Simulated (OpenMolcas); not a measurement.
**Energy and gradient calculation of AlPH₆ (part 3 of 3)**

AlPH₆; CASSCF/ANO-R1, sfX2C (OpenMolcas 26.06). The geometry comes from this level: GFN2-xTB.

Geometry of the input (Å):
```
Al 0.0000  0.0000  0.0000
P  0.0000  0.0000  2.5307
H  1.5587  0.0000  -0.1697
H  -0.7840  -1.3495  -0.1577
H  -0.7818  1.3508  -0.1561
H  -0.6005  1.0134  3.2543
H  1.1643  0.0138  3.2771
H  -0.5860  -1.0187  3.2579
```

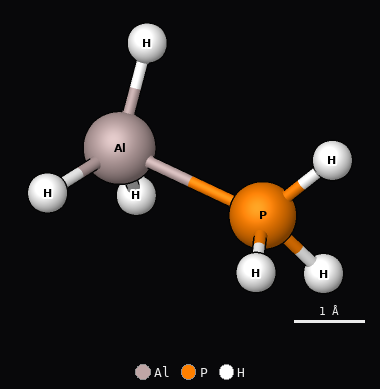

**Figure 1.** The structure as given in the input (ball-and-stick view, seen at a tilt). Sticks mark near contacts.

Output, continued
```
++    Natural Bond Order analysis
      ---------------------------
      Based on LoProp computed density
      -------------------------------------------------------------------------------------
      Atom A       Atom B       Bond Order | Atom A       Atom B       Bond Order
        P2           H6             0.776  |   P2           H7             0.775
        P2           H8             0.776  |
      -------------------------------------------------------------------------------------
      NBO located      4.653 electrons involved in    3 bonds.
      NBO located      0.991 non-bonded electrons on atom AL1
      NBO located      1.000 non-bonded electrons on atom AL1
      NBO located      0.999 non-bonded electrons on atom AL1
      NBO located      0.998 non-bonded electrons on atom AL1
      NBO located      0.998 non-bonded electrons on atom AL1
      NBO located      0.932 non-bonded electrons on atom P2
      NBO located      0.988 non-bonded electrons on atom P2
      NBO located      1.000 non-bonded electrons on atom P2
      NBO located      1.000 non-bonded electrons on atom P2
      NBO located      0.994 non-bonded electrons on atom P2
      NBO located      0.994 non-bonded electrons on atom P2
      The remaining    3.468 electrons are to be considered as diffuse
--

--

      Von Neumann Entropy (Root   5) =  1.12751

      Mulliken population analysis for root number:  5
      -----------------------------------------------

++    Molecular charges:
      ------------------

      Mulliken charges per centre
      ---------------------------

                AL1     P2      H3      H4      H5      H6      H7      H8
      Total   13.2393 15.3705  1.0816  0.8799  0.8832  0.8470  0.8527  0.8459

      N-E     -0.2393 -0.3705 -0.0816  0.1201  0.1168  0.1530  0.1473  0.1541

      Total electronic charge=   34.000000

      Total            charge=   -0.000000
--

      Expectation values of various properties for root number:  5
      -----------------------------------------------------------

++    Molecular properties:
      ---------------------

      Charge (e):
                      =   -0.0000
      Dipole Moment (debye):
      Origin of the operator (angstrom)=   -0.0005    0.0002    1.3712
                   X= -2.2273E+00               Y= -1.9778E-02               Z=  1.8079E+00           Total=  2.8687E+00
      Quadrupole Moment (debye*angstrom):
      Origin of the operator (angstrom)=   -0.0005    0.0002    1.3712
                  XX= -5.1543E+01              XY=  5.2911E-02              XZ=  3.2269E+00              YY= -4.6002E+01
                  YZ=  2.7707E-02              ZZ= -4.4874E+01
      In traceless form (debye*angstrom)
                  XX= -6.1050E+00              XY=  7.9367E-02              XZ=  4.8403E+00              YY=  2.2065E+00
                  YZ=  4.1561E-02              ZZ=  3.8985E+00
--

      LoProp population analysis for root number:  5
      -----------------------------------------------

++    LoProp analysis:
      ----------------

++    Static properties:
      ------------------

      LoProp Charges per center

                   AL1      P2       H3       H4       H5       H6       H7       H8
      Nuclear     13.0000  15.0000   1.0000   1.0000   1.0000   1.0000   1.0000   1.0000
      Electronic -12.8909 -14.9818  -1.2150  -0.9778  -0.9810  -0.9834  -0.9879  -0.9822

      Total        0.1091   0.0182  -0.2150   0.0222   0.0190   0.0166   0.0121   0.0178
--

      Natural Bond Order analysis for root number:  5

++    Natural Bond Order analysis
      ---------------------------
      Based on LoProp computed density
      -------------------------------------------------------------------------------------
      Atom A       Atom B       Bond Order | Atom A       Atom B       Bond Order
        P2           H6             0.775  |   P2           H7             0.775
        P2           H8             0.775  |
      -------------------------------------------------------------------------------------
      NBO located      4.651 electrons involved in    3 bonds.
      NBO located      0.991 non-bonded electrons on atom AL1
      NBO located      1.000 non-bonded electrons on atom AL1
      NBO located      0.998 non-bonded electrons on atom AL1
      NBO located      0.999 non-bonded electrons on atom AL1
      NBO located      0.999 non-bonded electrons on atom AL1
      NBO located      0.937 non-bonded electrons on atom P2
      NBO located      0.988 non-bonded electrons on atom P2
      NBO located      1.000 non-bonded electrons on atom P2
      NBO located      1.000 non-bonded electrons on atom P2
      NBO located      0.994 non-bonded electrons on atom P2
      NBO located      0.994 non-bonded electrons on atom P2
      The remaining    3.554 electrons are to be considered as diffuse
--

--

      Von Neumann Entropy (Root   6) =  1.11473

      Mulliken population analysis for root number:  6
      -----------------------------------------------

++    Molecular charges:
      ------------------

      Mulliken charges per centre
      ---------------------------

                AL1     P2      H3      H4      H5      H6      H7      H8
      Total   12.9911 15.1860  1.0980  1.1419  1.1422  0.8152  0.8115  0.8141

      N-E      0.0089 -0.1860 -0.0980 -0.1419 -0.1422  0.1848  0.1885  0.1859

      Total electronic charge=   34.000000

      Total            charge=   -0.000000
--

      Expectation values of various properties for root number:  6
      -----------------------------------------------------------

++    Molecular properties:
      ---------------------

      Charge (e):
                      =   -0.0000
      Dipole Moment (debye):
      Origin of the operator (angstrom)=   -0.0005    0.0002    1.3712
                   X= -2.0522E-01               Y= -1.9033E-03               Z=  2.0742E+00           Total=  2.0844E+00
      Quadrupole Moment (debye*angstrom):
      Origin of the operator (angstrom)=   -0.0005    0.0002    1.3712
                  XX= -4.7522E+01              XY=  1.7105E-02              XZ=  3.4848E-01              YY= -4.7676E+01
                  YZ= -2.5305E-03              ZZ= -3.5266E+01
      In traceless form (debye*angstrom)
                  XX= -6.0505E+00              XY=  2.5657E-02              XZ=  5.2272E-01              YY= -6.2822E+00
                  YZ= -3.7957E-03              ZZ=  1.2333E+01
--

      LoProp population analysis for root number:  6
      -----------------------------------------------

++    LoProp analysis:
      ----------------

++    Static properties:
      ------------------

      LoProp Charges per center

                   AL1      P2       H3       H4       H5       H6       H7       H8
      Nuclear     13.0000  15.0000   1.0000   1.0000   1.0000   1.0000   1.0000   1.0000
      Electronic -12.8883 -14.5502  -1.1710  -1.1774  -1.1778  -1.0134  -1.0095  -1.0125

      Total        0.1117   0.4498  -0.1710  -0.1774  -0.1778  -0.0134  -0.0095  -0.0125
--

      Natural Bond Order analysis for root number:  6

++    Natural Bond Order analysis
      ---------------------------
      Based on LoProp computed density
      -------------------------------------------------------------------------------------
      Atom A       Atom B       Bond Order | Atom A       Atom B       Bond Order
        P2           H6             0.779  |   P2           H7             0.778
        P2           H8             0.779  |
      -------------------------------------------------------------------------------------
      NBO located      4.673 electrons involved in    3 bonds.
      NBO located      0.992 non-bonded electrons on atom AL1
      NBO located      1.000 non-bonded electrons on atom AL1
      NBO located      0.999 non-bonded electrons on atom AL1
      NBO located      0.998 non-bonded electrons on atom AL1
      NBO located      0.998 non-bonded electrons on atom AL1
      NBO located      0.987 non-bonded electrons on atom P2
      NBO located      1.000 non-bonded electrons on atom P2
      NBO located      0.999 non-bonded electrons on atom P2
      NBO located      0.995 non-bonded electrons on atom P2
      NBO located      0.995 non-bonded electrons on atom P2
      The remaining    4.550 electrons are to be considered as diffuse
--

--

      Average orbitals are written to the RASORB file
      Natural orbitals for root   1 are written to the RASORB.1 file
      Natural orbitals for root   2 are written to the RASORB.2 file
      Natural orbitals for root   3 are written to the RASORB.3 file
      Natural orbitals for root   4 are written to the RASORB.4 file
      Natural orbitals for root   5 are written to the RASORB.5 file
      Natural orbitals for root   6 are written to the RASORB.6 file
      Spin density orbitals for root   1 are written to the SPDORB.1 file
      Spin density orbitals for root   2 are written to the SPDORB.2 file
      Spin density orbitals for root   3 are written to the SPDORB.3 file
      Spin density orbitals for root   4 are written to the SPDORB.4 file
      Spin density orbitals for root   5 are written to the SPDORB.5 file
      Spin density orbitals for root   6 are written to the SPDORB.6 file

--- Stop Module: rasscf /rc=_RC_ALL_IS_WELL_ ---
           step14.rasscf.molden.6 step14.LoProp.molden step14.RasOrb step14.RasOrb.1 step14.RasOrb.2 step14.RasOrb.3 step14.RasOrb.4 step14.RasOrb.5 step14.RasOrb.6
           step14.rasscf.h5 step14.SpdOrb.1 step14.SpdOrb.2 step14.SpdOrb.3 step14.SpdOrb.4 step14.SpdOrb.5 step14.SpdOrb.6 xmldump
--- Module rasscf spent 2 seconds ---

--- Start Module: alaska ---

                                              &ALASKA

                       available to each process: 1.9 GB of memory, 1 thread

--- Stop Module: alaska /rc=_RC_INVOKED_OTHER_MODULE_ ---

--- Start Module: mclr ---

                                               &MCLR

                       available to each process: 1.9 GB of memory, 1 thread

 Ordinary integral handling
 No .RLXPT2  or MCKINT  , I hope that is OK
 Seward mode is assumed, reading perturbation from ONEINT
 OrdInt status: non-squared

++   Wave function specifications:
     -----------------------------

     Number of closed shell electrons             28
     Number of electrons in active shells          6
     Max number of holes in RAS1 space             0
     Max number of electrons in RAS3 space         0
     Number of inactive orbitals                  14
     Number of active orbitals                     6
     Number of secondary orbitals                 46
     Spin quantum number                         0.0
     State symmetry                                1
     Number of CI roots                            6
     States considered                             1     2     3     4     5     6
     Weights                                   0.167 0.167 0.167 0.167 0.167 0.167

     Symmetry species                              1
     Skipped sym. species                          0
     Frozen orbitals                               0
     Inactive orbitals                            14
     Active orbitals                               6
     RAS1 orbitals                                 0
     RAS2 orbitals                                 6
     RAS3 orbitals                                 0
     Deleted orbitals                              0
     Number of basis functions                    66
     Number of orbitals                           66
     Number of configurations                    175
     Number of combinations                      210
     Natural orbitals are used in the last CI
     RASSCF state energy =           -587.3622252716
     Size of explicit Hamiltonian in PCG:        100
--

     Convergence threshold=               1.0000E-04
     Max number of iterations in PCG:            200
     Lagrangian multipliers are calculated for state no.   1

        Iteration       Delta           Res(kappa)       Res(CI)          DeltaK           DeltaC
            1      1.033135407E-01  4.881930455E-02  8.375500367E-03  1.701241210E-03  1.394975113E-04
            2      1.390064881E-02  1.389385258E-02  9.942593681E-03  7.379207735E-05  1.738759663E-04
            3      8.088011514E-03  1.729225549E-02  5.009675418E-03  1.080223175E-04  3.608189060E-05
            4      1.774542396E-03  6.969234194E-03  3.247111169E-03  1.494647666E-05  1.667056868E-05
            5      8.739102476E-04  5.928676195E-03  1.782495179E-03  1.013805185E-05  5.432418587E-06
            6      3.798359486E-04  3.442687672E-03  1.110367983E-03  4.625683628E-06  2.141858491E-06
            7      1.341555232E-04  2.265159918E-03  8.652075751E-04  1.313718095E-06  1.076532637E-06
            8      6.413305901E-05  1.556807413E-03  5.662075844E-04  6.894390202E-07  4.532205403E-07
            9      2.372368785E-05  1.127200476E-03  3.334371485E-04  2.394472460E-07  1.832380142E-07
           10      7.575073348E-06  5.301136655E-04  2.101368632E-04  7.150256011E-08  6.346262190E-08
           11      4.616604530E-06  4.237443921E-04  1.231828636E-04  5.345389014E-08  2.880021383E-08
           12      2.003657677E-06  2.959222039E-04  8.556730982E-05  2.164811488E-08  1.405108045E-08
           13      1.050818786E-06  2.065538028E-04  8.556898571E-05  8.518396615E-09  1.020405560E-08
           14      6.565241494E-07  1.745932520E-04  5.376768266E-05  7.880750122E-09  3.816549330E-09
           15      1.983678236E-07  9.565588386E-05  3.358141421E-05  2.087997267E-09  1.446324870E-09
      Perturbation no:    1 converged in   15 steps.

++    Molecular properties:
      ---------------------

      Charge (e):
                      =   -0.0000
      Dipole Moment (debye):
      Origin of the operator (angstrom)=   -0.0005    0.0002    1.3712
                   X=  2.1665E-01               Y= -3.2326E-03               Z=  5.0157E+00           Total=  5.0204E+00
      Quadrupole Moment (debye*angstrom):
      Origin of the operator (angstrom)=   -0.0005    0.0002    1.3712
                  XX= -3.4651E+01              XY=  6.7577E-03              XZ= -3.2664E-01              YY= -3.4977E+01
                  YZ= -1.6015E-03              ZZ= -2.9639E+01
      In traceless form (debye*angstrom)
                  XX= -2.3426E+00              XY=  1.0137E-02              XZ= -4.8996E-01              YY= -2.8321E+00
                  YZ= -2.4023E-03              ZZ=  5.1747E+00
--

      The response parameters are written to the file RESP.
--- Stop Module: mclr /rc=_RC_ALL_IS_WELL_ ---

--- Start Module: alaska ---

                                              &ALASKA

                       available to each process: 1.9 GB of memory, 1 thread

                     Threshold for contributions to the gradient: 1.000E-07

                    ********************************************
                    * Symmetry Adapted Cartesian Displacements *
                    ********************************************

           Irreducible representation : a
           Basis function(s) of irrep: x, y, xy, Rz, z, xz, Ry, yz, Rx, I

 Basis Label        Type   Center Phase
   1   AL1          x         1     1
   2   AL1          y         1     1
   3   AL1          z         1     1
   4   P2           x         2     1
   5   P2           y         2     1
   6   P2           z         2     1
   7   H3           x         3     1
   8   H3           y         3     1
   9   H3           z         3     1
  10   H4           x         4     1
  11   H4           y         4     1
  12   H4           z         4     1
  13   H5           x         5     1
  14   H5           y         5     1
  15   H5           z         5     1
  16   H6           x         6     1
  17   H6           y         6     1
  18   H6           z         6     1
  19   H7           x         7     1
  20   H7           y         7     1
  21   H7           z         7     1
  22   H8           x         8     1
  23   H8           y         8     1
  24   H8           z         8     1

                     No automatic utilization of translational and rotational invariance of the energy is employed.

 Conventional ERI gradients!

 **************************************************
 *              Molecular gradients               *
 **************************************************

  Irreducible representation: a
 ------------------------------------------------------------------------------------------
                              X                       Y                       Z
 ------------------------------------------------------------------------------------------
  AL1               5.79131808047126E-03    3.62839054547366E-05    1.08986828854807E-02
  P2               -3.79739638519561E-04   -4.40100518676469E-04   -2.49898349095563E-02
  H3               -1.17731833278674E-02    2.79111232434964E-05    2.79949692375425E-03
  H4                2.99006166932392E-03    5.15821746973977E-03    2.12984078545408E-03
  H5                3.02089941166206E-03   -5.21464345035794E-03    2.13334386293795E-03
  H6                5.92171530178764E-03   -9.63283866562969E-03    2.48224342143111E-03
  H7               -1.11391778341940E-02    1.46843261885243E-04    2.35844560290754E-03
  H8                5.56810633731741E-03    9.91832687432304E-03    2.18778142763387E-03
 ------------------------------------------------------------------------------------------

--- Stop Module: alaska /rc=_RC_ALL_IS_WELL_ ---
--- Module alaska spent 11 seconds ---

.##################.
.# Happy landing! #.
.##################.

    Timing: Wall=17.86 User=17.11 System=0.73
```

Results in brief

| quantity | value |
| --- | --- |
| outcome | converged |
| total energy | −587.362225 hartree |
| CASSCF energy | −587.362225 hartree |
| basis functions | 66 |
| largest force | 1.285 eV/Å |
| hardware | 1 thread of Intel Xeon (Granite Rapids), 16 GiB of memory available, shared host |
| wall time | 18 s |
| peak memory | 0.41 GiB |
